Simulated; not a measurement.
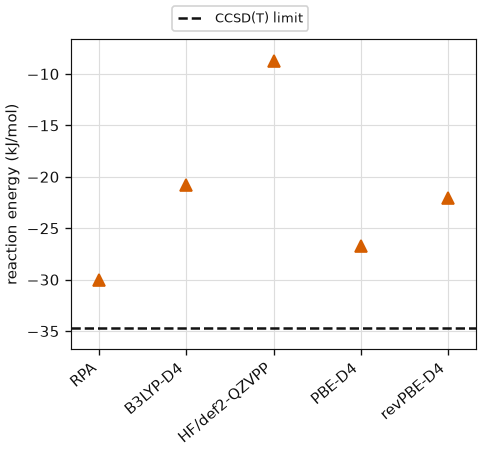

Electronic reaction energy of AlSiH₅O₄ (O[Si](O)(O)[O][AlH2]) + CH₄FInO ([CH3][In]([OH])[F]) → CH₆FInO₄Si ([CH3][In]([F])[O][Si](O)(O)O) + AlH₃O ([OH][AlH2]) (SMILES in brackets) at several levels (functionals in def2-TZVPP unless a basis is named), isolated molecules at PBE0-D4 triple-zeta geometries, minima by their frequencies, no zero-point or thermal terms. The line is frozen-core CCSD(T) at the basis limit (MP2 extrapolated from triple and quadruple zeta, plus CCSD(T) less MP2 in a smaller set). RPA holds a correlation term that converges slowly with the basis, so part of the distance to the limit is basis error. Core potentials past Kr.

Q: What do zero-point energy and temperature add?

A: Zero-point change 2.3 kJ/mol; at 298.15 K and 1 bar the CCSD(T) limit plus thermal terms gives an enthalpy of reaction of −34.0 and a free energy of −20.3 kJ/mol (harmonic PBE0-D4 modes, ideal gas).

Q: Give the values.

A:
| level | kJ/mol | less CCSD(T) limit |
| --- | --- | --- |
| RPA | −30.0 | 4.7 |
| B3LYP-D4 | −20.8 | 13.9 |
| HF/def2-QZVPP | −8.7 | 26.0 |
| PBE-D4 | −26.7 | 8.0 |
| revPBE-D4 | −22.1 | 12.6 |
| CCSD(T) limit | −34.7 | 0.0 |

Caveats: outer-core shells are correlated without core-valence functions, which makes the correlated values less sure; spin-orbit coupling is left out, and with In it can shift these values; one conformer of each flexible molecule.
